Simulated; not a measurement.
**Gd$_{3}$Mg$_{3}$S: single-point calculation (part 1 of 3)**

- system: Gd$_{3}$Mg$_{3}$S (slab, 7 atoms in the cell)
- method: DFT, PBE, plane waves, PAW, spin-polarised

Figures and captions count atoms from 1; the log counts them from 0 in places.

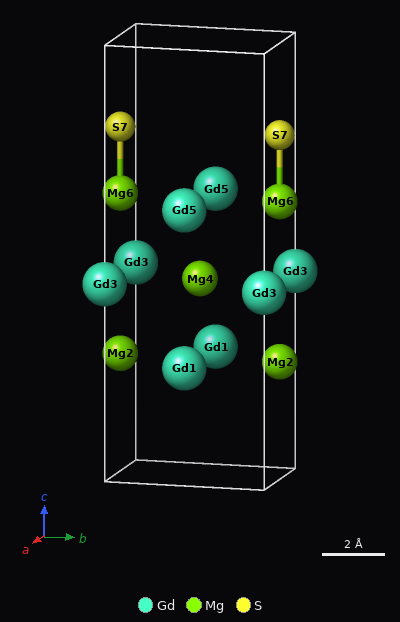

*The input geometry (ball-and-stick view of the cell of the calculation, with the vacuum cut short, seen slightly off an axis; atoms are numbered from 1 in the order of the input).*

Results in brief

- outcome: converged
- electrons treated: 90
- free energy: −34669.0473 eV
- Fermi energy: 0.309 eV
- gap on the k-point mesh: none (metallic)
- net moment of the cell: 22.04 μB
- integrated absolute moment: 22.69 μB
- largest force (length of the vector): 1.205 eV/Å
- hardware: 4 threads of Arm Neoverse V1, 24 GiB of memory available, shared host
- wall time: 3.9 min (CPU time 15 min)
- peak memory: 2.1 GiB

Settings chosen away from the usual ones: kpoints.mp_grid.grid set to [12, 9, 1] (from [8, 6, 1]); scf.occupations.width removed; scf.occupations.method set to tetrahedron (from gaussian). Notes on the run: the state was not tested for a lower one; forces and stress from tetrahedron occupations may miss the slope of the energy.

Input file
```yaml
crystal:
  lattice:
    - [3.8339992413, 0.0, 0.0]
    - [0.0, 5.4220937252, 0.0]
    - [0.0, 0.0, 24.4220937252]
  atoms:
    - { symbol: Gd, position: [0.0, 0.5, 0.3480455073], spin: 7.91 }
    - { symbol: Mg, position: [0.5, 0.0, 0.3480455073] }
    - { symbol: Gd, position: [0.0, 0.0, 0.4573150152], spin: 7.88 }
    - { symbol: Mg, position: [0.5, 0.5, 0.4560632925] }
    - { symbol: Gd, position: [0.0, 0.5, 0.5640259377], spin: 7.91 }
    - { symbol: Mg, position: [0.5, 0.0, 0.5672265567] }
    - { symbol: S, position: [0.5, 0.0, 0.6580565084], spin: 2.0 }
basis:
  ecutwfc: 420
kpoints:
  mp_grid: { grid: [12, 9, 1] }
hamiltonian:
  xc: pbe
scf:
  occupations: { method: tetrahedron }
  lower_state_search: "off"
output:
  forces: true
  eigenvalues: true
magnetization:
  spin_polarized: true
efield:
  axis: 3
  dipole_correction: true
  ramp_width: 0.04
```

Launched with:
```bash
dft run input.yaml --threads 4 --pin off --max-ram 10240MiB --backend cpu --events-out ev --progress --plain --runs-dir out
```

What the program printed
```
Warning: output.forces, output.stress, relax.cell or npt_langevin: where a Kohn–Sham band that disperses or a degenerate level is filled in part under the method tetrahedron, the forces or the stress that this run publishes need not agree with its energy (scf.occupations.method in the input reference, under Limitations); prefer a smearing scheme for the forces or the stress
Engine: dft, aarch64-unknown-linux-gnu
Pseudopotentials: kind: paw
Pseudopotential: Gd, paw, valence charge 18, recommended cutoff 420 eV (normal), Gd.paw
Pseudopotential: Mg, paw, valence charge 10, recommended cutoff 420 eV (normal), Mg.paw
Pseudopotential: S, paw, valence charge 6, recommended cutoff 420 eV (normal), S.paw
Functional definition: PBE
  parameter kappa = 0.804
  parameter beta = 0.06672455060314922
  exchange = pbe_x(kappa = kappa, mu = beta*pi^2/3)
  correlation = pbe_c(beta = beta)
Crystal: 7 atoms, lattice volume = 507.694 Å³
Basis set: ecut = 420 eV, 9911 PW (Γ), exchange–correlation on 54×80×360 points (8 copies of the dense FFT grid, shifted against one another)
Bands: 70, of which v1, the nominal top of the filled ones, is band 45 counted from 1 (44 counted from 0)
Symmetry: 4 space group operations
k-points: 35 of 108
Non-local potential: Gd, projectors of the file, l = 0: 3, l = 1: 2, l = 2: 2, l = 3: 3
Non-local potential: Mg, projectors of the file, l = 0: 3, l = 1: 2, l = 2: 1
Non-local potential: S, projectors of the file, l = 0: 2, l = 1: 2, l = 2: 2
PAW form: soft (Blöchl's): semilocal exchange-correlation on the pseudo side does not see the compensation charge
PAW one-centre angular grid: Gd, 590 points (default); XC on 64 Gauss nodes
PAW one-centre angular grid: Mg, 110 points (default); XC on 64 Gauss nodes
PAW one-centre angular grid: S, 110 points (default); XC on 64 Gauss nodes
Initial density: superposition of atomic densities (neutral atoms: chi_scale 0, normalization atom)
Starting moments: Σ|m| = 25.7 μB on 4 of 7 sites
Initial wavefunctions: pseudopotential atomic-orbital guess
Functional: x = pbe(κ = 0.804, μ = 0.2195149727645171), c = pbe(β = 0.06672455060314922)
```
